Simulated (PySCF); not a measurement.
NMR shielding calculation of C3H3BCl2

The run: NMR shielding calculation of C3H3BCl2, SMILES C#CCB(Cl)Cl. Method and program: GIAO PBE0/6-31++G** NMR shielding, non-relativistic, IEF-PCM water (PySCF 2.14.0).

The geometry comes from this level: GFN2-xTB. It belongs to a series of runs on one base structure; here: solvent water; PBE0/6-31++G**; level_shift 0.2. Figures and captions count atoms from 1; the log counts them from 0 in places.

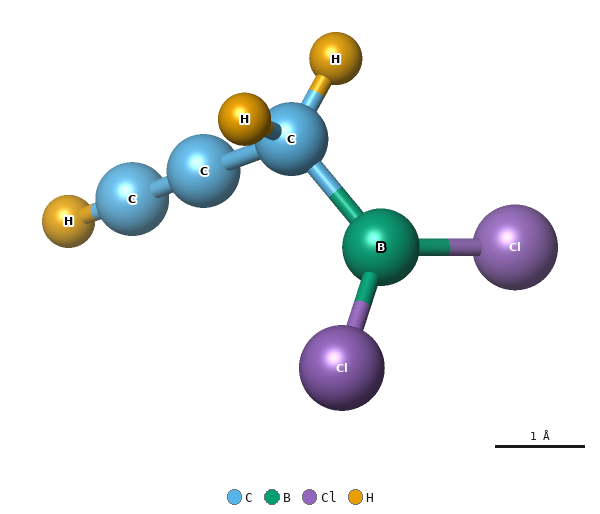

**Figure 1.** The input geometry (ball-and-stick view, seen at a tilt). Bond lengths as drawn: B–C 1.60 Å, B–Cl 1.72 Å, C–C 1.20 to 1.46 Å and C–H 1.05 to 1.09 Å.

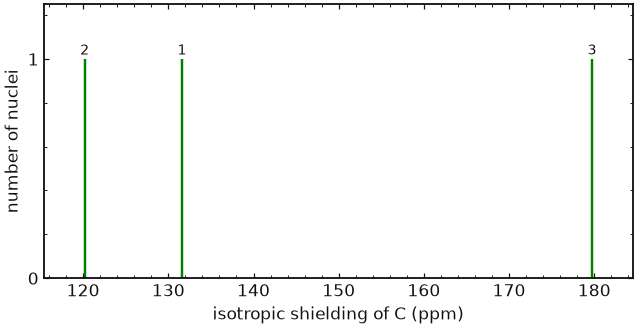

**Figure 2.** Isotropic shieldings of the carbon nuclei in this fixed geometry, labelled by atom number; shielding grows to the right, so chemical shift grows to the left. The least shielded is C2 (120.2 ppm), the most shielded C3 (179.7 ppm).

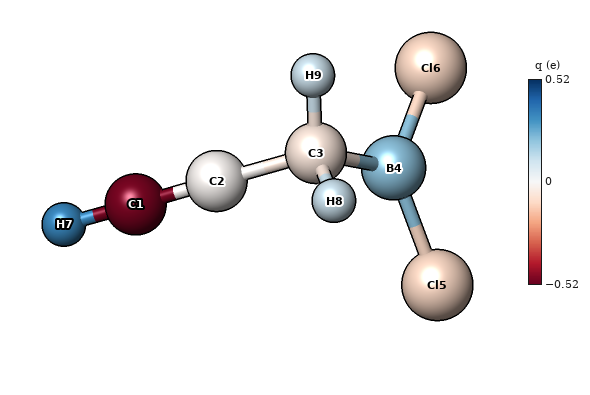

**Figure 3.** ESP-fitted charges, as the colour of each atom (ball-and-stick view, seen at a tilt; atoms are numbered from 1 in the order of the input). By element: C −0.49 to −0.02, B +0.21, Cl −0.10 and H +0.11 to +0.34 e.

The input and output of the run follow.

### The input
```
{"job": {"kind": "nmr", "xc": "PBE0", "basis": "6-31++G**", "solvent": "water", "pop": true, "scf": {"level_shift": 0.2}}, "charge": 0, "multiplicity": 1}
C      2.090329     0.457651    -0.262490
C      1.039832     0.084599     0.171520
C     -0.251988    -0.360589     0.675043
B     -1.366252    -0.023051    -0.419037
Cl    -1.979006     1.572372    -0.569102
Cl    -1.922129    -1.228963    -1.506364
H      3.024375     0.776144    -0.617252
H     -0.436225     0.158550     1.619082
H     -0.185373    -1.430720     0.883421
```

The first line tells a small driver script what to run in PySCF; the rest is the geometry in Å.

Run as:
```bash
OMP_NUM_THREADS=1 python <driver script> task.json out
```

### What the program printed
```
final grid: 84440 points
cycle   1  E = -1060.8168274013  dE =  8.573e-01  |g| = 4.442e-01  |ddm| = 1.183e+01
cycle   2  E = -1060.8557662208  dE = -3.894e-02  |g| = 3.262e-01  |ddm| = 4.731e+00
cycle   3  E = -1060.8825192970  dE = -2.675e-02  |g| = 6.340e-02  |ddm| = 2.097e+00
cycle   4  E = -1060.8835003792  dE = -9.811e-04  |g| = 3.074e-02  |ddm| = 5.605e-01
cycle   5  E = -1060.8837422550  dE = -2.419e-04  |g| = 4.522e-03  |ddm| = 1.034e-01
cycle   6  E = -1060.8837513270  dE = -9.072e-06  |g| = 1.469e-03  |ddm| = 8.818e-02
cycle   7  E = -1060.8837524176  dE = -1.091e-06  |g| = 6.005e-04  |ddm| = 4.281e-02
cycle   8  E = -1060.8837525975  dE = -1.798e-07  |g| = 1.818e-04  |ddm| = 1.084e-02
cycle   9  E = -1060.8837526254  dE = -2.792e-08  |g| = 7.263e-05  |ddm| = 3.718e-03
cycle  10  E = -1060.8837526311  dE = -5.679e-09  |g| = 3.205e-05  |ddm| = 1.623e-03
cycle  11  E = -1060.8837526323  dE = -1.234e-09  |g| = 1.288e-05  |ddm| = 3.671e-04
cycle  12  E = -1060.8837526326  dE = -2.615e-10  |g| = 6.650e-06  |ddm| = 2.101e-04
level shift removed, Fock matrix diagonalised once more
converged SCF energy = -1060.8837526326

GIAO shielding tensors (ppm)
atom      isotropic    diamagn.    paramagn.     s11        s22        s33       span
  0 C      131.606     226.187     -94.580     66.900     68.165    259.753    192.853
  1 C      120.179     296.341    -176.162     31.983     37.795    290.759    258.776
  2 C      179.742     233.670     -53.928    164.319    183.236    191.672     27.353
  3 B       55.347     199.131    -143.784     25.145     43.766     97.130     71.985
  4 Cl     706.342    1145.178    -438.835    432.967    779.847    906.212    473.245
  5 Cl     696.409    1145.719    -449.310    429.802    774.616    884.810    455.009
  6 H       30.001      28.406       1.595     24.491     24.611     40.902     16.411
  7 H       29.054      27.786       1.267     25.603     27.207     34.350      8.747
  8 H       29.057      27.976       1.082     24.995     27.993     34.184      9.189
```

### Results in brief

| quantity | value |
| --- | --- |
| outcome | converged |
| total energy | −1060.883753 hartree |
| HOMO | −7.83 eV |
| LUMO | −1.44 eV |
| dipole moment | 1.41 D |
| isotropic shielding, C | 120.2 to 179.7 ppm |
| isotropic shielding, B | 55.3 ppm |
| isotropic shielding, Cl | 696.4 to 706.3 ppm |
| isotropic shielding, H | 29.1 to 30.0 ppm |
| hardware | 1 CPU thread, shared host |
| wall time | 6.4 s |
| peak memory | 0.79 GiB |

### Remarks

Settings chosen away from the usual ones: solvent water; PBE0/6-31++G**; level_shift 0.2.

Hardware: one thread of AMD EPYC 9R45. The machine was shared with other jobs.
